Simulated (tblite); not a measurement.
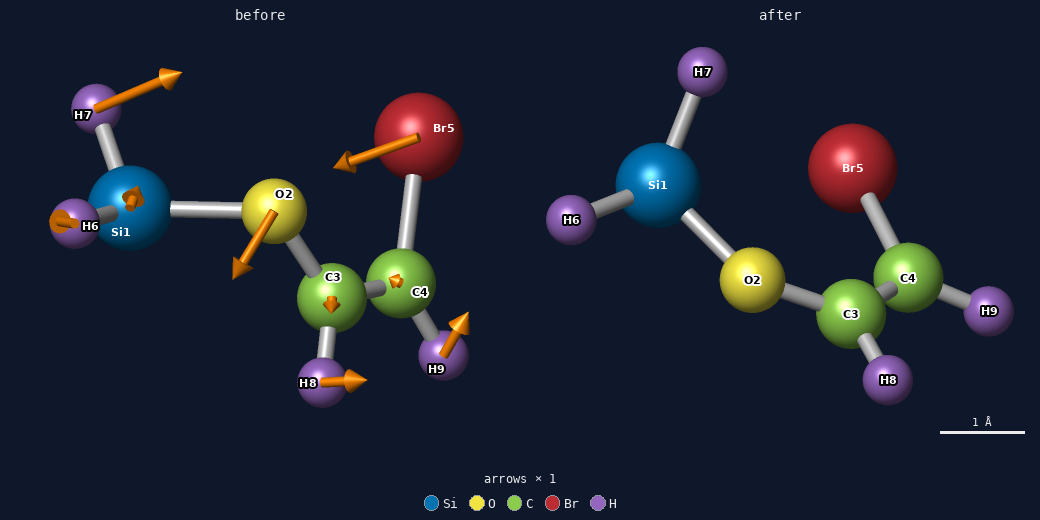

The structure of C₂H₄BrOSi (multiplicity 2) before (left) and after (right) a relaxation, at one scale. The orange arrows give the displacements, at their true length.

The picture is a ball-and-stick view, seen at a tilt.

The calculation used GFN2-xTB geometry optimisation, gas phase (tblite). 

Summarise the run.

Answer. After 85 geometry steps the energy has fallen by 0.513 eV. H7 moves most after the best rigid fit: 1.28 Å. By element the largest moves are H 1.28 Å, Br 1.16 Å, O 0.96 Å, Si 0.38 Å, C 0.21 Å. Some distances before and after: Si1–Br5 4.125 → 3.249 Å, Si1–O2 1.737 → 1.649 Å, O2–C3 1.384 → 1.318 Å, C4–H9 1.084 → 1.074 Å. Among the angles between lasting bonds that change: Si1–O2–C3 116.4° → 136.9°, O2–Si1–H6 108.6° → 97.2°, Br5–C4–H9 121.6° → 114.2°. Among other motions, groups turn about O2–C3 by about 110°, Si1–O2 by about 55°.

Time and hardware: the GFN2-xTB geometry optimisation behind this (9 atoms in its input) took 1.3 s (wall time) on one thread of AMD EPYC, with a peak memory of 0.18 GiB. The host was shared with other jobs, which can slow a run.
